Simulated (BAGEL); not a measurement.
# PBE0/def2-SVP (density fitting with qzvpp-jkfit) run of GeSiH5Cl (SMILES [SiH3][GeH2][Cl])

What is the energy change on altering one bond length of GeSiH5Cl at PBE0/def2-SVP (density fitting with qzvpp-jkfit)? 

The results are computed with BAGEL 1.2.2.

## (1) The system as given

GeSiH5Cl has 8 atoms, charge 0, and is taken as a singlet. As SMILES, `[SiH3][GeH2][Cl]`. Geometry: relaxed at PBE0-D4/def2-TZVP.

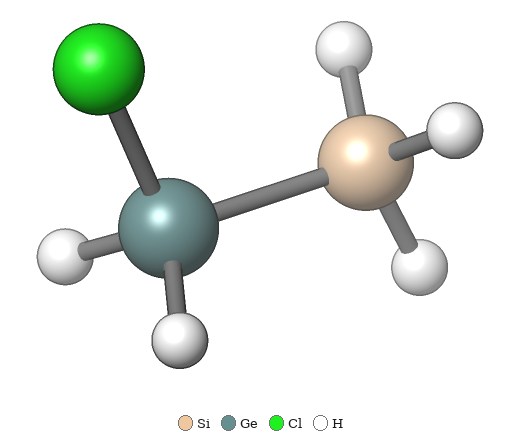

Viewed from a chosen angle; silicon light orange, germanium teal, chlorine green, hydrogen white.

## (2) The energy at PBE0/def2-SVP (density fitting with qzvpp-jkfit)

The input, input.json:

```json
{ "bagel": [

{
  "title": "molecule",
  "basis": "svp",
  "df_basis": "qzvpp-jkfit",
  "angstrom": "true",
  "geometry": [
    { "atom": "Si", "xyz": [   -0.863600,    0.827300,   -0.302500 ] },
    { "atom": "Ge", "xyz": [    0.738300,   -0.882000,    0.118400 ] },
    { "atom": "Cl", "xyz": [    1.963100,   -0.183700,    1.766200 ] },
    { "atom": "H", "xyz": [   -1.744900,    0.416200,   -1.427300 ] },
    { "atom": "H", "xyz": [   -0.149800,    2.078700,   -0.658900 ] },
    { "atom": "H", "xyz": [   -1.678500,    1.035600,    0.920200 ] },
    { "atom": "H", "xyz": [    1.703100,   -1.135200,   -1.051200 ] },
    { "atom": "H", "xyz": [    0.124600,   -2.213900,    0.579200 ] }
  ]
},
{
  "title": "ks",
  "xc_func": "pbe0"
},
{
  "title": "print",
  "file": "orbitals.molden",
  "orbitals": "true"
}

]}
```

The run is started by

```sh
$ BAGEL_NUM_THREADS=1 BAGEL input.json > input.out
```

Output:

```text
* using 1 threads per process

  ===============================================================
  ===============================================================

  *** Geometry ***

  { "atom" : "Si", "xyz" : [     -1.631967,      1.563370,     -0.571642 ] },
  { "atom" : "Ge", "xyz" : [      1.395185,     -1.666738,      0.223744 ] },
  { "atom" : "Cl", "xyz" : [      3.709721,     -0.347143,      3.337634 ] },
  { "atom" : "H", "xyz" : [     -3.297383,      0.786504,     -2.697206 ] },
  { "atom" : "H", "xyz" : [     -0.283081,      3.928174,     -1.245141 ] },
  { "atom" : "H", "xyz" : [     -3.171905,      1.957000,      1.738926 ] },
  { "atom" : "H", "xyz" : [      3.218393,     -2.145217,     -1.986480 ] },
  { "atom" : "H", "xyz" : [      0.235460,     -4.183665,      1.094529 ] },

  Number of auxiliary basis functions:      612

  Since a DF basis is specified, we compute 2- and 3-index integrals:
    o Being stored without compression. Storage requirement is 0.042 GB

  Number of basis functions:       93
  Number of electrons      :       68

    * METHOD: MOLECULE                             0.65

  *** Kohn-Sham DFT ***

    * Removing 13489 points whose weight is below 1.00e-10
    * Grid points: 105759

  === Nuclear Repulsion ===
   338.3656431849

       - DIIS with orbital gradients will be used.

  === KS iteration (pbe0 / svp) ===
      0      -2751.43656627          0.10179218           0.80
      1      -2521.58912680          0.16691992           0.76
      2      -2632.87210859          0.10414792           0.76
      3      -2716.12464940          0.12091252           0.76
      4      -2818.87839100          0.08769190           0.76
      5      -2827.43794689          0.04004016           0.76
      6      -2827.34239884          0.04084900           0.76
      7      -2826.55038579          0.06397249           0.76
      8      -2828.55764623          0.01354768           0.76
      9      -2828.69166748          0.00220009           0.76
     10      -2828.69509316          0.00085151           0.77
     11      -2828.69575915          0.00016589           0.76
     12      -2828.69578372          0.00002771           0.77
     13      -2828.69578425          0.00001264           0.76
     14      -2828.69578440          0.00000218           0.76
     15      -2828.69578440          0.00000036           0.77
     16      -2828.69578440          0.00000016           0.77
     17      -2828.69578440          0.00000005           0.76
     18      -2828.69578440          0.00000002           0.76
     19      -2828.69578440          0.00000000           0.77
    * SCF iteration converged.

    * Permanent dipole moment:
           (    0.535216,     0.120811,     0.597941) a.u.

    * METHOD: KS                                  16.13

    * METHOD: PRINT                                0.04

  ===============================================================
```

Run time: 17 s. Hardware: 1 thread of Arm Neoverse N1, shared host; peak memory 0.52 GiB.

## (3) The distorted shape, same level

The input, calc.json:

```json
{ "bagel": [

{
  "title": "molecule",
  "basis": "svp",
  "df_basis": "qzvpp-jkfit",
  "angstrom": true,
  "geometry": [
    { "atom": "Si", "xyz": [      -1.346022,       0.953906,       0.282326 ] },
    { "atom": "Ge", "xyz": [       0.255878,      -0.755394,       0.703226 ] },
    { "atom": "Cl", "xyz": [       1.480678,      -0.057094,       2.351026 ] },
    { "atom": "H", "xyz": [      -2.227322,       0.542806,      -0.842474 ] },
    { "atom": "H", "xyz": [      -0.632222,       2.205306,      -0.074074 ] },
    { "atom": "H", "xyz": [      -2.160922,       1.162206,       1.505026 ] },
    { "atom": "H", "xyz": [       1.703100,      -1.135200,      -1.051200 ] },
    { "atom": "H", "xyz": [      -0.357822,      -2.087294,       1.164026 ] }
  ]
},

{ "title": "ks", "xc_func": "pbe0" },

{ "title": "print", "file": "orbitals.molden", "orbitals": true }

]}
```

The run is started by

```sh
$ BAGEL_NUM_THREADS=1 BAGEL calc.json > calc.out
```

Output:

```text
* using 1 threads per process

  ===============================================================
  ===============================================================

  *** Geometry ***

  { "atom" : "Si", "xyz" : [     -2.543613,      1.802621,      0.533519 ] },
  { "atom" : "Ge", "xyz" : [      0.483539,     -1.427488,      1.328905 ] },
  { "atom" : "Cl", "xyz" : [      2.798076,     -0.107892,      4.442795 ] },
  { "atom" : "H", "xyz" : [     -4.209029,      1.025755,     -1.592045 ] },
  { "atom" : "H", "xyz" : [     -1.194726,      4.167424,     -0.139980 ] },
  { "atom" : "H", "xyz" : [     -4.083551,      2.196251,      2.844087 ] },
  { "atom" : "H", "xyz" : [      3.218393,     -2.145217,     -1.986480 ] },
  { "atom" : "H", "xyz" : [     -0.676186,     -3.944414,      2.199690 ] },

  Number of auxiliary basis functions:      612

  Since a DF basis is specified, we compute 2- and 3-index integrals:
    o Being stored without compression. Storage requirement is 0.042 GB

  Number of basis functions:       93
  Number of electrons      :       68

    * METHOD: MOLECULE                             0.65

  *** Kohn-Sham DFT ***

    * Removing 13021 points whose weight is below 1.00e-10
    * Grid points: 106227

  === Nuclear Repulsion ===
   333.7563969392

       - DIIS with orbital gradients will be used.

  === KS iteration (pbe0 / svp) ===
      0      -2751.06307607          0.09996447           0.82
      1      -2523.66368498          0.16623046           0.78
      2      -2634.66158481          0.09055199           0.78
      3      -2714.73924634          0.12048204           0.78
      4      -2815.89969347          0.07676135           0.78
      5      -2736.45390151          0.14801307           0.77
      6      -2735.61609601          0.14585235           0.78
      7      -2733.98932267          0.14530378           0.78
      8      -2727.77527470          0.20264183           0.78
      9      -2814.78702359          0.07848390           0.78
     10      -2824.49944637          0.06910130           0.78
     11      -2828.18299227          0.02670933           0.78
     12      -2828.49896336          0.01153298           0.77
     13      -2828.57097555          0.00778415           0.78
     14      -2828.62278531          0.00128593           0.78
     15      -2828.62463085          0.00027251           0.78
     16      -2828.62469867          0.00010299           0.78
     17      -2828.62470851          0.00003788           0.78
     18      -2828.62471007          0.00000740           0.78
     19      -2828.62471012          0.00000360           0.78
     20      -2828.62471013          0.00000056           0.78
     21      -2828.62471013          0.00000024           0.78
     22      -2828.62471013          0.00000006           0.78
     23      -2828.62471013          0.00000004           0.78
     24      -2828.62471013          0.00000001           0.78
     25      -2828.62471013          0.00000000           0.78
    * SCF iteration converged.

    * Permanent dipole moment:
           (    0.861110,    -0.050987,     0.199947) a.u.

    * METHOD: KS                                  21.07

    * METHOD: PRINT                                0.04

  ===============================================================
```

Wall time 22 s (1 thread of Arm Neoverse N1, shared host); peak memory 0.52 GiB.

## (4) Outcome

At PBE0/def2-SVP (density fitting with qzvpp-jkfit):

| quantity | value |
| --- | --- |
| first shape: total energy | -2828.69578 Eh |
| first shape: dipole moment | 2.06 D |
| first shape: HOMO energy | -8.06 eV |
| first shape: LUMO energy | -0.47 eV |
| first shape: HOMO–LUMO gap | 7.58 eV |
| distorted shape: total energy | -2828.62471 Eh |
| distorted shape: dipole moment | 2.25 D |
| distorted shape: HOMO energy | -7.63 eV |
| distorted shape: LUMO energy | -2.15 eV |
| distorted shape: HOMO–LUMO gap | 5.48 eV |
| energy change with the Ge2–H7 bond stretched from 1.537 to 2.306 Å | 1.934 eV |

In words: With the Ge2–H7 bond stretched from 1.537 to 2.306 Å the energy rises by 1.93 eV (187 kJ/mol). The first shape isn't relaxed at this level, so the change isn't measured from a minimum.
